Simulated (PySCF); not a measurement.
# CH3Cl2Pb− (SMILES [CH3][Pb-]([Cl])[Cl]): BLYP-D3(BJ)/BFD-VTZ (core potential)

Aim: the energy change on altering one bond length of CH3Cl2Pb− at BLYP-D3(BJ)/BFD-VTZ (core potential), from 2 runs. 

The results are computed with PySCF 2.14.0.

1 further run of the same task is left out (set aside as unsound or not needed).

### Step 1. The structure to begin with

The species is CH3Cl2Pb− (7 atoms), meant as a singlet with charge -1. As SMILES, `[CH3][Pb-]([Cl])[Cl]`. Geometry: a GFN2-xTB relaxation, a rough one for these elements and not checked as a minimum.

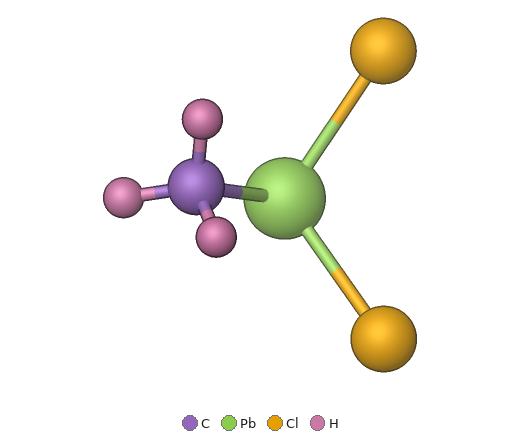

Viewed from a chosen angle; carbon purple, lead green, chlorine amber, hydrogen pink.

### Step 2. The energy at BLYP-D3(BJ)/BFD-VTZ (core potential)

input.py

```python
from pyscf import gto, dft

mol = gto.M(
    atom=[
    ('C', (-1.033460, -0.001700, -0.010310)),
    ('Pb', (1.161720, 0.001720, -0.982990)),
    ('Cl', (2.046150, -2.096670, 0.289000)),
    ('Cl', (2.035410, 2.105320, 0.288230)),
    ('H', (-1.782520, -0.144760, -0.789970)),
    ('H', (-1.261030, 0.933400, 0.491200)),
    ('H', (-1.166290, -0.797300, 0.714840)),
],
    max_memory=1860,
    basis='bfd-vtz',
    ecp='bfd',
    spin=0,
    charge=-1,
    verbose=4,
)

ks = dft.RKS(mol)
ks.xc = 'blyp'
ks.disp = 'd3bj'
ks.kernel()

e_final = ks.e_tot
print('Final energy', e_final)
ks.analyze()
```

Command:

```console
$ OMP_NUM_THREADS=1 python input.py
```

Log:

```text
PySCF version 2.14.0

[... 94 lines left out ...]
MO #2   energy= -0.530947035326338 occ= 2
[... 16 lines left out ...]
MO #19  energy= 0.294856381453639  occ= 0
[... 16 lines left out ...]
MO #36  energy= 0.566531036571524  occ= 0
[... 16 lines left out ...]
MO #53  energy= 0.93888207065058   occ= 0
[... 16 lines left out ...]
MO #70  energy= 1.72391562201696   occ= 0
[... 16 lines left out ...]
MO #87  energy= 2.14878064109908   occ= 0
[... 16 lines left out ...]
MO #104 energy= 2.43310927094982   occ= 0
[... 16 lines left out ...]
MO #121 energy= 3.4477359036696    occ= 0
[... 16 lines left out ...]
MO #138 energy= 5.19972179562125   occ= 0
[... 16 lines left out ...]
MO #155 energy= 25.5938355797327   occ= 0
[... 166 lines left out ...]
WARN: System has nonzero charge -1; the dipole moment is origin-dependent.
Location of origin: [0. 0. 0.]

Dipole moment(X, Y, Z, Debye): -7.97171, -0.01859, -1.63156
```

It took 28 s on 1 thread of Intel Xeon 6975P-C (Granite Rapids), shared host; peak memory 1.1 GiB.

### Step 3. The distorted shape at the same level

run.py

```python
from pyscf import gto, dft

mol = gto.M(
    atom=[
    ('C', (-0.946091, 0.208660, 0.116812)),
    ('Pb', (1.249089, 0.212080, -0.855868)),
    ('Cl', (2.133519, -1.886310, 0.416122)),
    ('Cl', (2.035410, 2.105320, 0.288230)),
    ('H', (-1.695151, 0.065600, -0.662848)),
    ('H', (-1.173661, 1.143760, 0.618322)),
    ('H', (-1.078921, -0.586940, 0.841962)),
],
    charge=-1,
    max_memory=1860,
    ecp='bfd',
    basis='bfd-vtz',
    verbose=4,
    spin=0,
)

mf = dft.RKS(mol)
mf.xc = 'blyp'
mf.disp = 'd3bj'
mf.kernel()

e_tot = mf.e_tot
print('Final energy', e_tot)
mf.analyze()
```

Command:

```console
$ OMP_NUM_THREADS=1 python run.py
```

Log:

```text
PySCF version 2.14.0

[... 96 lines left out ...]
MO #2   energy= -0.524259671985512 occ= 2
[... 16 lines left out ...]
MO #19  energy= 0.299381722310752  occ= 0
[... 16 lines left out ...]
MO #36  energy= 0.556098077642685  occ= 0
[... 16 lines left out ...]
MO #53  energy= 0.958784340920923  occ= 0
[... 16 lines left out ...]
MO #70  energy= 1.7332030581902    occ= 0
[... 16 lines left out ...]
MO #87  energy= 2.14817502392393   occ= 0
[... 16 lines left out ...]
MO #104 energy= 2.4808557864606    occ= 0
[... 16 lines left out ...]
MO #121 energy= 3.45434247118403   occ= 0
[... 16 lines left out ...]
MO #138 energy= 5.20781424071447   occ= 0
[... 16 lines left out ...]
MO #155 energy= 25.6727162342417   occ= 0
[... 166 lines left out ...]
WARN: System has nonzero charge -1; the dipole moment is origin-dependent.
Location of origin: [0. 0. 0.]

Dipole moment(X, Y, Z, Debye): -7.70289,  0.56452, -1.42787
```

Run time: 30 s. Hardware: 1 thread of Intel Xeon 6975P-C (Granite Rapids), shared host; peak memory 1.1 GiB.

### Step 4. Results

Level: BLYP-D3(BJ)/BFD-VTZ (core potential).

| quantity | value |
| --- | --- |
| first shape: total energy | -41.03465 Eh |
| first shape: HOMO energy | -0.66 eV |
| first shape: LUMO energy | 2.90 eV |
| first shape: HOMO–LUMO gap (to an unbound level, set by the basis) | 3.56 eV |
| first shape: dispersion energy | -39.24 kJ/mol |
| distorted shape: total energy | -41.01902 Eh |
| distorted shape: HOMO energy | -0.32 eV |
| distorted shape: LUMO energy | 3.35 eV |
| distorted shape: HOMO–LUMO gap (to an unbound level, set by the basis) | 3.66 eV |
| distorted shape: dispersion energy | -40.46 kJ/mol |
| energy change with the Pb2–Cl4 bond shortened from 2.609 to 2.348 Å | 0.425 eV |

In words: With the Pb2–Cl4 bond shortened from 2.609 to 2.348 Å the energy rises by 0.43 eV (9.8 kcal/mol). The first shape isn't relaxed at this level, so the change isn't measured from a minimum. Mulliken charges (first shape) run from -0.63 on Cl4 to +0.66 on Pb2; they depend strongly on the basis. Mulliken charges (distorted shape) run from -0.64 on Cl3 to +0.63 on Pb2.
